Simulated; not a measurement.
# TaTe5Pd: from the listed structure to its properties, part 2 of 2

The task, for TaTe5Pd: relax cell and atoms.

DFT PBE+D3(BJ), scalar-relativistic, plane waves, PAW.

### Step 4. Relaxing cell and atoms

Input file input.yaml:

```yaml
crystal:
  lattice:
    - [1.8357068953, -6.4909555668, 0.0]
    - [1.8357068953, 6.4909555668, 0.0]
    - [0.0, 0.0, 15.7222729711]
  atoms:
    - { symbol: Ta, position: [0.5134312403, 0.4865687597, 0.25] }
    - { symbol: Ta, position: [0.4865687597, 0.5134312403, 0.75] }
    - { symbol: Te, position: [0.1780521108, 0.8219478892, 0.25] }
    - { symbol: Te, position: [0.8219478892, 0.1780521108, 0.75] }
    - { symbol: Te, position: [0.3858480844, 0.6141519156, 0.5834072664] }
    - { symbol: Te, position: [0.6141519156, 0.3858480844, 0.4165927336] }
    - { symbol: Te, position: [0.8982123478, 0.1017876522, 0.3514593333] }
    - { symbol: Te, position: [0.1017876522, 0.8982123478, 0.6485406667] }
    - { symbol: Te, position: [0.1017876522, 0.8982123478, 0.8514593333] }
    - { symbol: Te, position: [0.8982123478, 0.1017876522, 0.1485406667] }
    - { symbol: Te, position: [0.3858480844, 0.6141519156, 0.9165927336] }
    - { symbol: Te, position: [0.6141519156, 0.3858480844, 0.0834072664] }
    - { symbol: Pd, position: [0.0, 0.0, 0.5] }
    - { symbol: Pd, position: [0.0, 0.0, 0.0] }
basis:
  ecutwfc: 420
kpoints:
  mp_grid: { grid: [10, 10, 4] }
hamiltonian:
  xc: pbe
  dispersion: d3bj
scf:
  occupations: { method: gaussian, width: 0.1 }
output:
  forces: true
  stress: true
  eigenvalues: true
  write_density: true
  write_potential: true
  elf: true
  volumetric_format: npy
relax:
  adjacent_minimum: "off"
  f_tol: 0.005
  max_steps: 80
  cell: { stress_tol: 0.05 }
```

On the command line:

```
dft run input.yaml --threads 8 --pin off --max-ram 22528MiB --backend cpu --events-out ev --progress --plain --runs-dir out
```

What it wrote:

```text
Warning: RAYON_NUM_THREADS=8 ignored (pool sized by the plan → 8); use --threads N
Engine: dft, aarch64-unknown-linux-gnu
Pseudopotentials: kind: paw
Pseudopotential: Ta, paw, valence charge 13, recommended cutoff 420 eV (normal), Ta.paw
Pseudopotential: Te, paw, valence charge 16, recommended cutoff 420 eV (normal), Te.paw
Pseudopotential: Pd, paw, valence charge 18, recommended cutoff 420 eV (normal), Pd.paw
Functional definition: PBE
  parameter kappa = 0.804
  parameter beta = 0.06672455060314922
  exchange = pbe_x(kappa = kappa, mu = beta*pi^2/3)
  correlation = pbe_c(beta = beta)
Crystal: 14 atoms, lattice volume = 374.677 Å³
Basis set: ecut = 420 eV, 7291 PW (Γ), exchange–correlation on 96×96×216 points (8 copies of the dense FFT grid, shifted against one another)
Bands: 134, of which v1, the nominal top of the filled ones, is band 111 counted from 1 (110 counted from 0)
Symmetry: 8 space group operations
Space group: Cmcm (ITA 63), of the structure as read, at distance tolerance 7.2e-5 Å
k-points: 93 of 400
Non-local potential: Ta, projectors of the file, l = 0: 3, l = 1: 2, l = 2: 2, l = 3: 1
Non-local potential: Te, projectors of the file, l = 0: 2, l = 1: 2, l = 2: 2, l = 3: 2
Non-local potential: Pd, projectors of the file, l = 0: 2, l = 1: 2, l = 2: 2, l = 3: 1
PAW form: soft (Blöchl's): semilocal exchange-correlation on the pseudo side does not see the compensation charge
PAW one-centre angular grid: Ta, 590 points (default); XC on 64 Gauss nodes
PAW one-centre angular grid: Te, 590 points (default); XC on 64 Gauss nodes
PAW one-centre angular grid: Pd, 590 points (default); XC on 64 Gauss nodes
Initial density: superposition of atomic densities (neutral atoms: chi_scale 0, normalization atom), corrected by the library's trained network
Initial wavefunctions: pseudopotential atomic-orbital guess
Functional: x = pbe(κ = 0.804, μ = 0.2195149727645171), c = pbe(β = 0.06672455060314922)
SCF iter   1: F=—  HF=-103621.198711 eV  |F-HF|=—  |Δ(HF+E_count)|=         —  Δρ=3.43e-3  dr2=6.46e-2  ethr=1.77e-3  ⟨swp⟩=6.4  Hψ=47679  notcnv=0  defer=255
preconditioner: auto → LDOS  [metal: Δε(μ)=0.007 eV  Ē_g=8.155 eV  σ=0.100 eV  W_gap=0.04  n_scr=104 (ndim 8)  ℏωp=18.2 eV  f_vac=0.063  D(μ)=4.42/eV (n_scr^D=16)  β→1.0]
SCF iter   2: F=—  HF=-103621.228307 eV  |F-HF|=—  |Δ(HF+E_count)|=   2.96e-2  Δρ=3.01e-3  dr2=1.49e-1  ethr=2.91e-5  ⟨swp⟩=2.0  Hψ=22271  notcnv=0  defer=1371
SCF iter   3: F=—  HF=-103621.207930 eV  |F-HF|=—  |Δ(HF+E_count)|=   2.04e-2  Δρ=8.36e-4  dr2=1.02e-2  ethr=2.91e-5  ⟨swp⟩=2.0  Hψ=18251  notcnv=0  defer=1371
SCF iter   4: F=—  HF=-103621.206711 eV  |F-HF|=—  |Δ(HF+E_count)|=   1.22e-3  Δρ=2.44e-4  dr2=3.14e-4  ethr=4.58e-6  ⟨swp⟩=2.0  Hψ=14262  notcnv=0  defer=1371
SCF iter   5: F=—  HF=-103621.206631 eV  |F-HF|=—  |Δ(HF+E_count)|=   8.05e-5  Δρ=4.34e-5  dr2=8.52e-6  ethr=1.41e-7  ⟨swp⟩=2.0  Hψ=18179  notcnv=0  defer=1371
SCF iter   6: F=—  HF=-103621.206644 eV  |F-HF|=—  |Δ(HF+E_count)|=   1.31e-5  Δρ=1.35e-5  dr2=9.36e-7  ethr=3.84e-9  ⟨swp⟩=2.0  Hψ=21822  notcnv=0  defer=444
SCF iter   7: F=-103621.206644 eV  HF=-103621.206644 eV  |F-HF|=3.26e-8  |Δ(HF+E_count)|=   1.87e-7  Δρ=4.52e-6  dr2=7.24e-8  ethr=4.50e-11  ⟨swp⟩=14.3  Hψ=102402  notcnv=0
SCF 1 converged in 7 iterations: F = -103621.206644 eV  dr2 = 7.24e-8
relax step   1: F+E_penalty+E_count = -103621.20664384 eV  Δ(F+E_penalty+E_count) = +0.000e0 eV  max|allowed force component| = 8.086e-2 eV/Å  Δτ_max = 0.0000 Å  P = -0.041 GPa  Ω = 374.677 Å³  (7 SCF iters, dr2 threshold 1.00e-7 eV, accepted)
[... from here on, the SCF cycles and remarks between the steps are left out ...]
relax step   2: F+E_penalty+E_count = -103621.18609690 eV  Δ(F+E_penalty+E_count) = +2.055e-2 eV  max|allowed force component| = 1.710e-1 eV/Å  Δτ_max = 0.0526 Å  P = +0.020 GPa  Ω = 369.965 Å³  energy of the carried Pulay correction = +1.032e-3 eV  (6 SCF iters, dr2 threshold 5.24e-7 eV, rejected (line search))
relax step   3: F+E_penalty+E_count = -103621.21359166 eV  Δ(F+E_penalty+E_count) = -6.948e-3 eV  max|allowed force component| = 2.411e-2 eV/Å  Δτ_max = 0.0163 Å  P = -0.024 GPa  Ω = 374.428 Å³  energy of the carried Pulay correction = +5.425e-5 eV  (9 SCF iters, accepted)
relax step   4: F+E_penalty+E_count = -103621.21400448 eV  Δ(F+E_penalty+E_count) = -4.128e-4 eV  max|allowed force component| = 1.247e-2 eV/Å  Δτ_max = 0.0093 Å  P = +0.004 GPa  Ω = 373.858 Å³  energy of the carried Pulay correction = +1.786e-4 eV  (6 SCF iters, dr2 threshold 3.63e-8 eV, accepted)
relax step   5: F+E_penalty+E_count = -103621.21412303 eV  Δ(F+E_penalty+E_count) = -1.185e-4 eV  max|allowed force component| = 1.359e-2 eV/Å  Δτ_max = 0.0040 Å  P = +0.000 GPa  Ω = 373.834 Å³  energy of the carried Pulay correction = +1.839e-4 eV  (6 SCF iters, dr2 threshold 9.72e-9 eV, accepted)
relax step   6: F+E_penalty+E_count = -103621.21421057 eV  Δ(F+E_penalty+E_count) = -8.755e-5 eV  max|allowed force component| = 7.989e-3 eV/Å  Δτ_max = 0.0028 Å  P = -0.003 GPa  Ω = 373.901 Å³  energy of the carried Pulay correction = +1.692e-4 eV  (5 SCF iters, dr2 threshold 1.15e-8 eV, accepted)
relax step   7: F+E_penalty+E_count = -103621.21424844 eV  Δ(F+E_penalty+E_count) = -3.787e-5 eV  max|allowed force component| = 1.351e-3 eV/Å  Δτ_max = 0.0018 Å  P = -0.002 GPa  Ω = 373.836 Å³  energy of the carried Pulay correction = +1.834e-4 eV  (6 SCF iters, dr2 threshold 3.99e-9 eV, accepted)
relax step   8: F+E_penalty+E_count = -103621.21405040 eV  Δ(F+E_penalty+E_count) = +1.980e-4 eV  max|allowed force component| = 1.351e-3 eV/Å  Δτ_max = 0.0000 Å  P = -0.002 GPa  Ω = 373.836 Å³  stress off target by 3.82e-3 GPa  SCF on the basis re-selected at this cell (its energy is not comparable with the rows above)  (5 SCF iters)
basis re-selected at this cell: Δ(F+E_penalty+E_count) = +1.980e-4 eV, ΔP = +0.000 GPa vs the last step (what re-selecting the basis moved, of the pressure what is left beyond the Pulay correction that the steps carried, after the strain that the cell walked since its last selection, with what the two solves' SCF thresholds leave and, on support functions, any second-order correction that the steps lacked; it is no measure of the basis error at this ecutwfc). This SCF's stress stands 3.82e-3 GPa from its target on what of the cell is left free (relax.cell.stress_tol is 5.00e-2 GPa) and its largest allowed force component is 1.35e-3 eV/Å (relax.f_tol is 5.00e-3 eV/Å): within both
SCF converged after 5 iterations
Free energy (F): -103621.214050 eV
Harris-Foulkes:  -103621.214050 eV  (|F-HF|=0.00e0)
Internal energy: -103621.191652 eV  (E = F + TS)
E sigma→0 (E₀):  -103621.202851 eV
Entropy (-TS):   -0.022399 eV (-1.600 meV/atom)
Fermi energy:    11.653367 eV
--- Per-component energies (eV) ---
  E_band       = -3187.820746
  E_kinetic    = 3574.254285
  E_local      = -20387.655826  (includes V_loc(G=0)·N_el)
  E_nonlocal   = -2640.053978
  E_hartree    = 11416.397422
  E_xc         = -2022.393829
  E_vxc        = -1880.036592  (∫ρ·V_xc dr)
  E_paw        = -70918.736242  (= ΣΔE_a)
  E_vpaw       = -4687.122218  (= ΣTr[D̂ρ^β])
  E_aug_tail   = -0.001149  (compensation charges beyond the density's cutoff)
  E_ewald      = -22635.962621
  E_disp       = -7.039714  (pairwise vdW)
  E_smearing   = -0.022399  (= −TS)
  E_closure    = 0.000000  (closes the sum)
  Σ components = -103621.214050   (vs F -103621.214050, Δ=0.00e0)
--- Forces (eV/Å), atoms counted from 1 ---
  atom   1  Ta     0.00000000    -0.00135074     0.00000000
  atom   2  Ta     0.00000000     0.00135074     0.00000000
  atom   3  Te     0.00000000     0.00009219     0.00000000
  atom   4  Te     0.00000000    -0.00009219     0.00000000
  atom   5  Te    -0.00000000    -0.00044550     0.00071647
  atom   6  Te    -0.00000000     0.00044550    -0.00071647
  atom   7  Te     0.00000000    -0.00029044     0.00015515
  atom   8  Te     0.00000000     0.00029044    -0.00015515
  atom   9  Te     0.00000000     0.00029044     0.00015515
  atom  10  Te     0.00000000    -0.00029044    -0.00015515
  atom  11  Te    -0.00000000    -0.00044550    -0.00071647
  atom  12  Te    -0.00000000     0.00044550     0.00071647
  atom  13  Pd    -0.00000000     0.00000000    -0.00000000
  atom  14  Pd    -0.00000000     0.00000000     0.00000000
  max |Σ_I F_I| component: 1.73e-18 eV/Å
--- Stress (GPa, compression-positive) ---
        0.000323       0.000000       0.000000
        0.000000      -0.002818       0.000000
        0.000000       0.000000      -0.003820
  P = ⅓ Tr σ = -0.0021 GPa (-0.021 kbar)
--- Band table (eV; the first three rows and the last of 93) ---
  k-point 0: bands = ["-73.3277", "-73.3277", "-56.6069", "-56.6069", "-39.1347", "-39.1347", "-39.0349", "-39.0349", "-39.0339", "-39.0339", "-25.4571", "-25.4570", "-25.4563", "-25.4554", "-25.4552", "-25.4550", "-25.4541", "-25.4529", "-25.3885", "-25.3879", "-25.3869", "-25.3864", "-25.3751", "-25.3751", "-25.3749", "-25.3748", "-25.3613", "-25.3606", "-25.3604", "-25.3596", "-25.2830", "-25.2809", "-25.2694", "-25.2693", "-25.2667", "-25.2647", "-25.2553", "-25.2553", "-25.2524", "-25.2523", "-25.2467", "-25.2466", "-25.2371", "-25.2370", "-25.2248", "-25.2246", "-25.2164", "-25.2164", "-25.2044", "-25.2044", "-25.1890", "-25.1890", "-25.1815", "-25.1815", "-25.1795", "-25.1795", "-25.1787", "-25.1787", "-25.1736", "-25.1736", "-23.1432", "-23.1432", "-23.1093", "-23.1093", "-23.0484", "-23.0484", "-1.7679", "-1.5221", "-0.8105", "-0.1497", "0.1515", "0.1844", "0.6665", "0.9028", "0.9639", "1.1494", "5.6111", "5.9851", "6.0046", "6.2436", "6.7945", "6.8603", "7.0048", "7.2446", "7.4352", "7.4427", "7.7485", "7.9208", "8.0304", "8.1393", "8.4607", "8.4895", "8.6266", "9.3956", "9.4371", "9.4444", "9.5093", "9.5215", "9.7446", "10.0338", "10.1509", "10.3918", "10.4274", "10.5320", "10.6843", "11.3007", "11.3027", "11.4547", "12.0634", "12.0659", "12.0793", "12.6200", "12.8008", "12.8671", "13.0210", "13.0631", "13.3074", "13.6592", "13.7672", "13.8293", "14.3053", "14.3278", "14.6141", "14.7516", "14.7694", "14.9646", "16.1365", "16.2701", "16.3713", "16.6843", "16.8951", "17.6500", "17.6637", "17.9958"]
[... 3 lines left out ...]
--- Relaxed structure (7 steps of the walk, 6 accepted, 1 SCFs on fresh bases) ---
  F+E_penalty+E_count = -103621.21405040 eV   max|allowed force component| = 1.351e-3 eV/Å   (the final SCF, on the basis selected at the relaxed cell)
  cell:  # Å, volume = 373.8360 Å³
    - [1.8361109106779927, -6.507314409019163, 0.0]
    - [1.8361109106779927, 6.507314409019163, 0.0]
    - [0.0, 0.0, 15.64409421894373]
  atoms:
    - { symbol: Ta, position: [0.5150575062024675, 0.48494249379753257, 0.24999999999999997] }
    - { symbol: Ta, position: [0.48494249379753257, 0.5150575062024675, 0.7499999999999999] }
    - { symbol: Te, position: [0.17927977070077195, 0.8207202292992278, 0.24999999999999997] }
    - { symbol: Te, position: [0.8207202292992278, 0.17927977070077195, 0.7499999999999999] }
    - { symbol: Te, position: [0.38407615502743175, 0.6159238449725682, 0.5827633982202869] }
    - { symbol: Te, position: [0.6159238449725682, 0.38407615502743175, 0.4172366017797127] }
    - { symbol: Te, position: [0.8991623129961821, 0.10083768700381796, 0.35071979543021436] }
    - { symbol: Te, position: [0.10083768700381796, 0.8991623129961821, 0.6492802045697854] }
    - { symbol: Te, position: [0.10083768700381796, 0.8991623129961821, 0.8507197954302144] }
    - { symbol: Te, position: [0.8991623129961821, 0.10083768700381796, 0.1492802045697855] }
    - { symbol: Te, position: [0.38407615502743175, 0.6159238449725682, 0.9172366017797128] }
    - { symbol: Te, position: [0.6159238449725682, 0.38407615502743175, 0.08276339822028722] }
    - { symbol: Pd, position: [-1.5510184129352116e-20, 1.5510184129352116e-20, 0.49999999999999994] }
    - { symbol: Pd, position: [-1.551018412935211e-20, 1.551018412935211e-20, -7.881100903183202e-21] }
```

Wall time 5.6 min (8 threads of Arm Neoverse V2, shared host); peak memory 4.2 GiB.

Relaxation path:

```
step  E - E(step 1) (eV/cell)  largest force component (eV/Å)  pressure (GPa)  volume (Å³)
   1                   0.0000                          0.0809           -0.04       374.68
   2                   0.0205                          0.1710            0.02       369.96
   3                  -0.0069                          0.0241           -0.02       374.43
   4                  -0.0074                          0.0125            0.00       373.86
   5                  -0.0075                          0.0136            0.00       373.83
   6                  -0.0076                          0.0080            0.00       373.90
   7                  -0.0076                          0.0014            0.00       373.84
   8                  -0.0074                          0.0014            0.00       373.84
```

Step 1 is the start. Step 8 repeats the geometry before it on a plane-wave basis chosen anew for that cell, so its energy need not be comparable with the rows above. Step 2 was tried and not accepted.

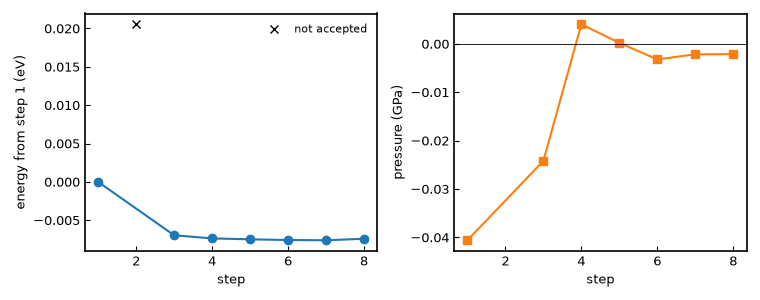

Energy and pressure along the relaxation.

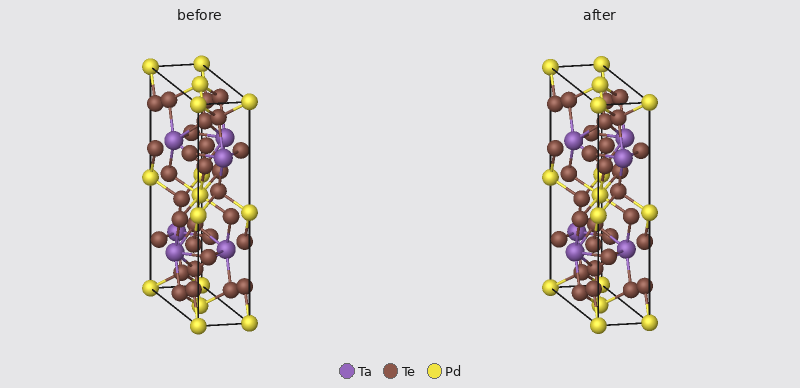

The structure before (left) and after (right) the relaxation, drawn at the same scale. The change is too small to see at this scale.

Lengths and angles in the start's conventional setting:

|  | before | after | change |
| --- | --- | --- | --- |
| a (Å) | 3.671 | 3.672 | 0.0 % |
| b (Å) | 12.982 | 13.015 | +0.3 % |
| c (Å) | 15.722 | 15.644 | -0.5 % |
| volume (Å³/atom) | 26.76 | 26.70 | -0.2 % |
| shortest distance (Å) | 2.683 | 2.679 | -0.2 % |
| space group (0.01 Å) | Cmcm | Cmcm | same |

The run keeps the 8 symmetry operations of the start, so it could not have lowered the symmetry.

The maps below are laid out on this run's own conventional cell (a, b, c = 3.672, 13.015, 15.644 Å).

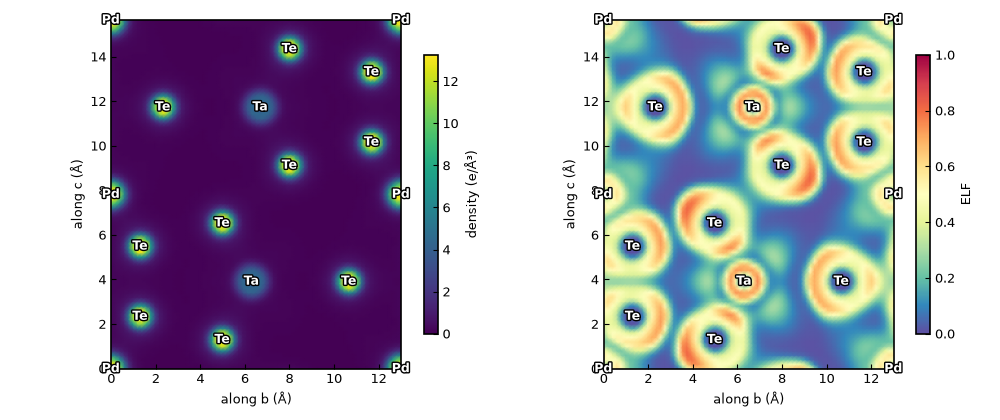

Density (left) and ELF (right) in a lattice plane of the grid's cell (edges 13.01 and 15.64 Å, at 0.000 of the third edge), which holds Ta and Te and Pd. Only atoms in the plane are labelled; the density scale stops at 13.25 e/Å³. Both are smooth fields of the valence electrons: close to the nuclei they are not physical.

The highest ELF values outside the cores: 0.81 beside Te, off the lines to its neighbours, 1.4 Å from Te; 0.75 on the Te–Ta line, 1.3 Å from Te.

### Step 5. Summary of results

This closing draws on all 2 parts. Changes of volume or cell count from the first structure of part 1.

```
                   quantity                                                                        value
relaxed cell (conventional)  a = 3.672 Å, b = 13.015 Å, c = 15.644 Å, α = 90.00°, β = 90.00°, γ = 90.00°
       space group (0.01 Å)                                                                Cmcm (No. 63)
                     volume                                                                26.70 Å³/atom
```

In words: The relaxed volume is 2.3 % smaller than at the start. The shape changed too: the edges of the input's cell moved by -1.9, -1.9, +0.3 %. The runs treat Ta, Te without spin-orbit coupling.
